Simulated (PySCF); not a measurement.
C3H10B2N2O (SMILES B/C(C)=C/OB(N)N)

Input file:

```
{"job": {"kind": "uv", "xc": "CAM-B3LYP", "basis": "def2-SVPD", "nstates": 8, "ntriplets": 3}, "charge": 0, "multiplicity": 1}
B     -2.661309    -1.394950    -0.190577
C     -1.663061    -0.247695    -0.063317
C     -2.118355     1.191450    -0.054472
C     -0.340314    -0.512625     0.039843
O      0.600508     0.425521     0.171580
B      1.971570     0.213954     0.124613
N      2.758469     1.320235     0.495368
N      2.561561    -1.001662    -0.276712
H     -2.282443    -2.503896    -0.197028
H     -3.807392    -1.175776    -0.285832
H     -2.788670     1.366569     0.785863
H     -2.667709     1.416665    -0.967284
H     -1.270035     1.866753     0.023423
H     -0.002604    -1.546101     0.037775
H      2.345218     2.184387     0.790282
H      3.760040     1.330461     0.480558
H      3.553783    -1.132153    -0.322633
H      2.041987    -1.794820    -0.603106
```

Command:

```sh
OMP_NUM_THREADS=1 python probes_run.py task.json out
```

Geometry: GFN2-xTB.

Theory: CAM-B3LYP/def2-SVPD, SCF density, gas phase in PySCF.

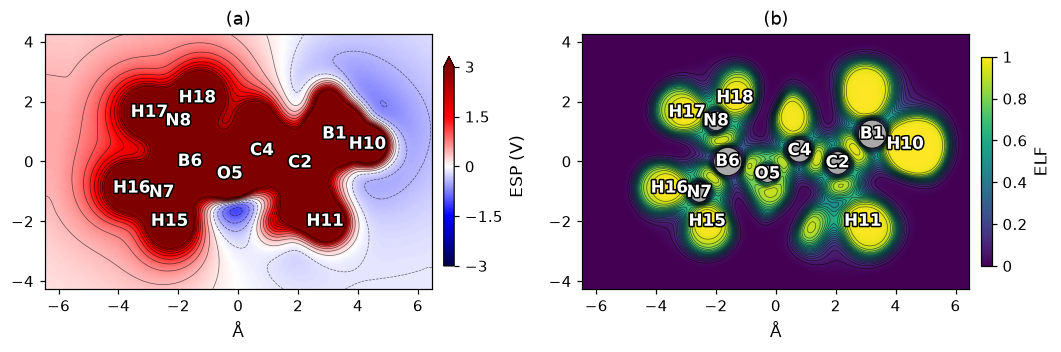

Figure 1. (a) molecular electrostatic potential; (b) electron localisation function on the plane of atoms B6, N7 and H16. Grey discs cover the atomic cores in the ELF map.

Interpret the plot.

Atoms in the plane: B, C, O, N and H. C–O (1.34 Å): the ELF peaks at about 0.90 between the atoms, as expected for a shared but strongly polarised pair. C–C (1.35 Å): the ELF peaks at about 0.95 between the atoms; a covalent bond. B–O (1.39 Å): the ELF peaks at about 0.90 between the atoms, as expected for a shared but strongly polarised pair. B–N (1.41 Å): the ELF peaks at about 0.95 between the atoms: a short, strongly polar bond. C–B (1.53 Å): the ELF peaks at about 0.95 between the atoms, as expected for a covalent bond. The ELF also peaks beside O5, away from the bonds: lone-pair regions. In this plane, outside the dense part of the molecule, the potential is most negative (−1.1 V) near O5.

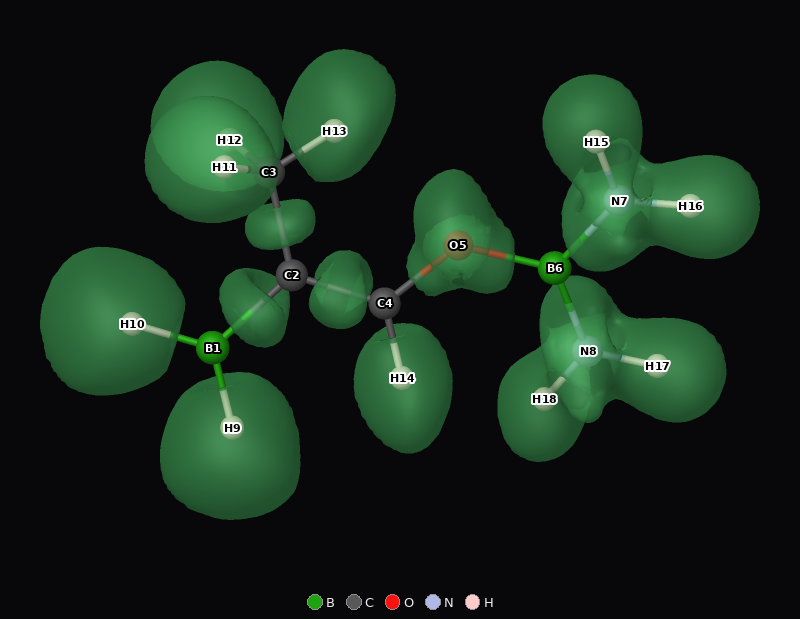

Figure 2. Isosurface of the ELF at 0.75 (green), seen at an oblique angle. Only the valence region is drawn (cores and ρ < 0.01 e/Å³ removed).

Describe the localisation domains.

The ELF exceeds this value in one region between bonded B–C atoms (shared pairs), two regions between bonded C–C atoms (shared pairs), six regions around hydrogen nuclei, one region on O in which the atom's valence shell and bonds are merged and two joined regions spread over several atoms (H, N), in which their bonds and any lone pairs are merged.

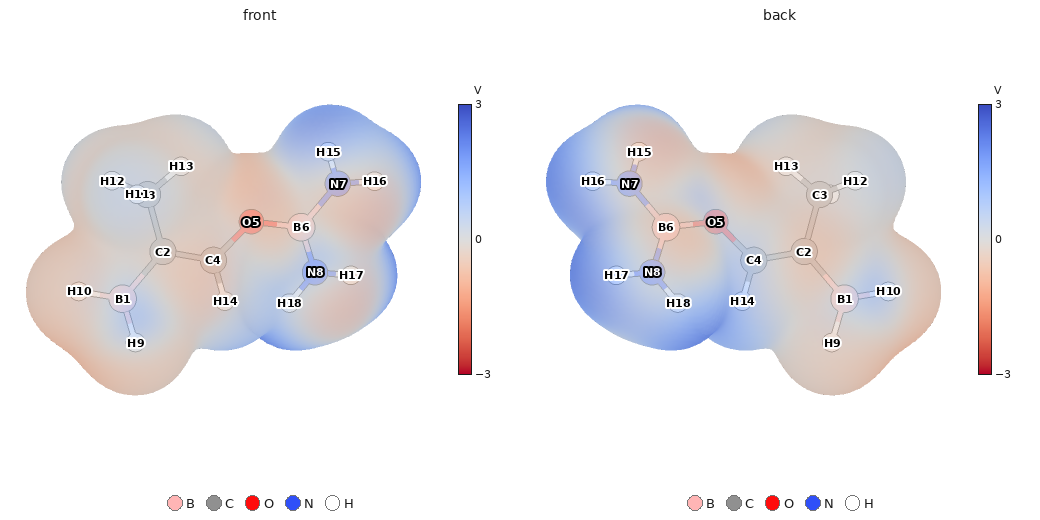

Figure 3. The molecular electrostatic potential painted on the density surface at 0.002 e/bohr³, seen from the front and from behind; red is negative and blue positive.

Describe the electrostatic potential map.

The most negative region (about −0.8 V) lies over O5, the most positive (about +2.0 V) over H16, H17 and H18.

How polar is the molecule by this calculation?

Its dipole moment is 3.62 D.

Time and hardware: the TDDFT CAM-B3LYP/def2-SVPD run behind this (18 atoms in its input) took 64 s on one thread of Arm Neoverse V2, with a peak memory of 1.1 GiB. The host was shared, so the time is rough.
